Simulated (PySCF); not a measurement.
**C4H9NO (N,N-dimethylacetamide): density, localisation and related maps**

Input file:

```
{"job": {"xc": "PBE0", "basis": "pcSseg-1", "solvent": "chloroform", "kind": "nmr", "pop": true}, "charge": 0, "multiplicity": 1}
C      1.868223    -0.596972     0.318561
C      0.952670     0.539273    -0.083081
O      1.379840     1.635607    -0.390882
N     -0.375670     0.263672    -0.069823
C     -0.926655    -1.032243     0.242611
C     -1.311201     1.270701    -0.516190
H      2.894810    -0.269612     0.180520
H      1.685329    -1.478478    -0.290844
H      1.719950    -0.853443     1.365490
H     -0.802228    -1.735018    -0.588002
H     -1.991610    -0.920290     0.439171
H     -0.458777    -1.455697     1.130751
H     -2.037831     1.491733     0.268738
H     -1.840529     0.934111    -1.410959
H     -0.745644     2.170844    -0.748882
```

Command:

```sh
OMP_NUM_THREADS=1 python ens_run.py task.json out
```

Geometry: GFN2-xTB.

Level of theory: PBE0/pcSseg-1, SCF density, in a chloroform solvent model, non-relativistic (PySCF 2.14.0).

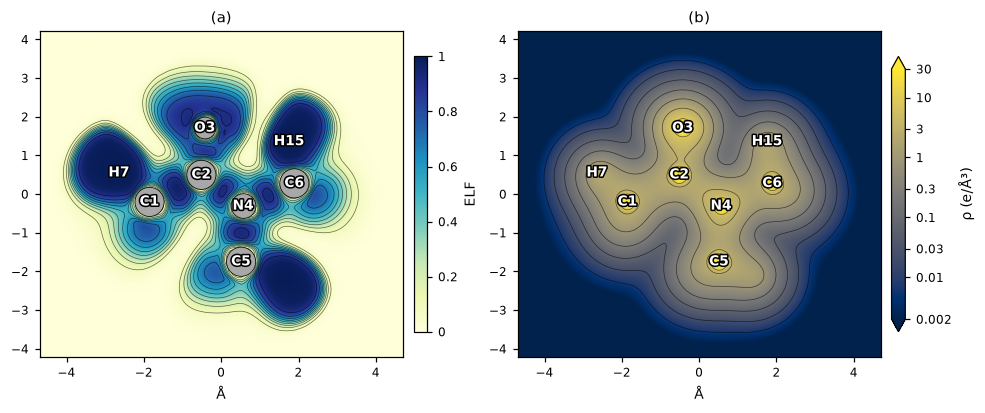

Figure 1. (a) electron localisation function; (b) total electron density on the plane of atoms C2, N4 and C5. Grey discs cover the atomic cores in the ELF map.

Q: Describe what can be read from this map.

A: Atoms in the plane: C, O, N and H.
C–O (1.22 Å): the density is about 3.2 e/Å³ at the midpoint; the ELF peaks at about 0.85 between the atoms: a short, multiple covalent bond.
C–N (1.36 Å): the density is about 2.3 e/Å³ at the midpoint; the ELF peaks at about 0.95 between the atoms, as expected for localised, covalent bonding.
C–C (1.51 Å): ρ at the midpoint is about 1.7 e/Å³; the ELF peaks at about 0.95 between the atoms, as expected for a covalent bond.
C–H (1.09 Å): the density is about 2 e/Å³ at the midpoint; the ELF climbs to about 1 towards the hydrogen, as it does in any bond to H: a covalent bond by its length.
C–N (1.44 Å): ρ is about 1.9 e/Å³ halfway; the ELF peaks at about 0.95 between the atoms, as expected for a shared electron pair.
The ELF also peaks beside O3, away from the bonds: lone-pair regions.

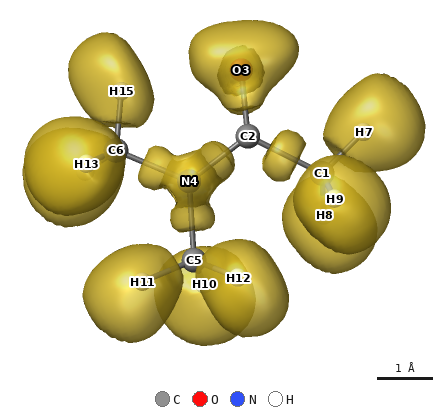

Figure 2. Isosurface of the ELF at 0.75 (yellow), seen across its widest extent. Only the valence region is drawn (cores and ρ < 0.01 e/Å³ removed).

Q: Where are the electrons localised?

A: At this value the surface marks out one region between bonded C–C atoms (shared pairs), nine regions around hydrogen nuclei, one region on N in which the atom's valence shell and bonds are merged and one region on O in which the atom's valence shell and bonds are merged.

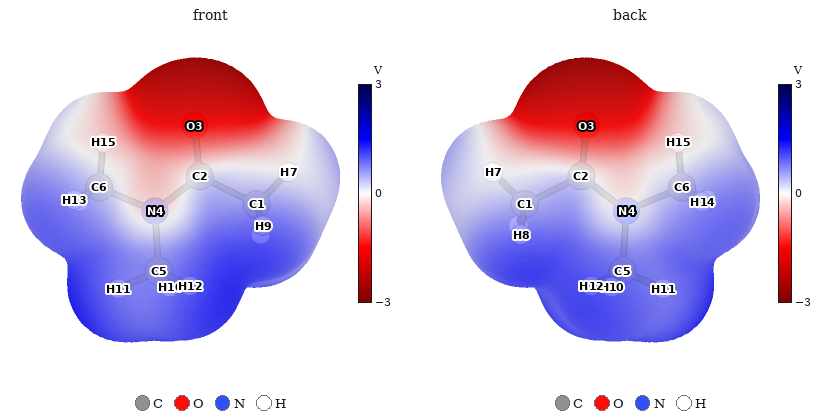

Figure 3. The electrostatic potential painted on the density surface at 0.002 e/bohr³, seen at a tilt and from behind; the colour scale runs from red (negative) to blue (positive).

Q: Which sites attract a positive test charge, and which a negative one?

A: A positive charge is drawn to the negative regions and a negative charge to the positive ones. The most negative region (about −2.6 V) lies over O3, the most positive (about +1.3 V) over H11 and H12. O3 is the likeliest acceptor of a hydrogen bond.

Q: How polar is the molecule by this calculation?

A: Its dipole moment is 4.96 D.

Run time: the PBE0/pcSseg-1 NMR shielding run behind this (15 atoms in its input) needed 21 s of wall time on one thread of Arm Neoverse V1, with a peak memory of 0.82 GiB. The host was shared with other jobs, which can slow a run.
